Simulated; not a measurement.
```cif
data_structure
_symmetry_space_group_name_H-M 'P 1'
_symmetry_Int_Tables_number 1
_cell_length_a 3.0830
_cell_length_b 3.0830
_cell_length_c 11.6666
_cell_angle_alpha 90.000
_cell_angle_beta 90.000
_cell_angle_gamma 120.000
_cell_volume 96.03
loop_
_atom_site_label
_atom_site_type_symbol
_atom_site_fract_x
_atom_site_fract_y
_atom_site_fract_z
_atom_site_occupancy
Be1 Be 0.33333 0.66667 0.00000 1
Be2 Be 0.66667 0.33333 0.00000 1
Be3 Be 0.00000 0.00000 0.68181 1
Be4 Be 0.00000 0.00000 0.31819 1
Os1 Os 0.00000 0.00000 0.50000 1
Pt1 Pt 0.00000 0.00000 0.87329 1
Pt2 Pt 0.00000 0.00000 0.12671 1
```

Space group P6/mmm; a structure generated by program, which may or may not match a known phase; computed without spin polarisation.

Theory: DFT PBE, scalar-relativistic, plane waves, PAW.

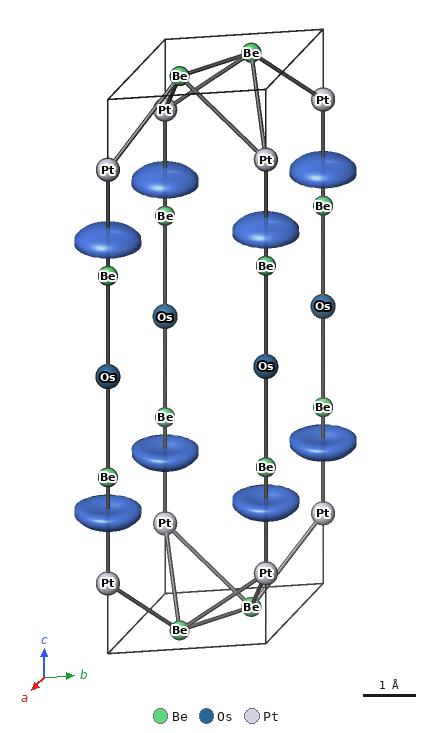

Be4OsPt2. Isosurface of the electron localisation function at 0.65 (blue), seen at an oblique angle. Core shells and regions of very low density are left out. Sticks mark near contacts.

In a PAW calculation such maps are meaningful between the atoms, not at the nuclei.

Question: Describe the localisation domains.

Answer: The ELF exceeds this value in two lobes of the valence shell of Be pointing towards Pt (polar bonds), counted in one cell of 7 atoms. Regions shared between cells count once.

Values along some short contacts:
Be–Be (1.78 Å): the ELF reaches about 0.50 near the midpoint. Be–Os (2.12 Å): the ELF is about 0.45 at the midpoint.

Timing: the PBE cell relaxation behind this (7 atoms in its input) took 21 s (wall time) on one thread of Intel Xeon Platinum 8488C (Sapphire Rapids), with a peak memory of 0.55 GiB. Command: `dft run input.yaml --threads 1 --pin off --max-ram 2560MiB --backend cpu --events-out ev --progress --plain --runs-dir out`. The host was shared, and the program was a development build.
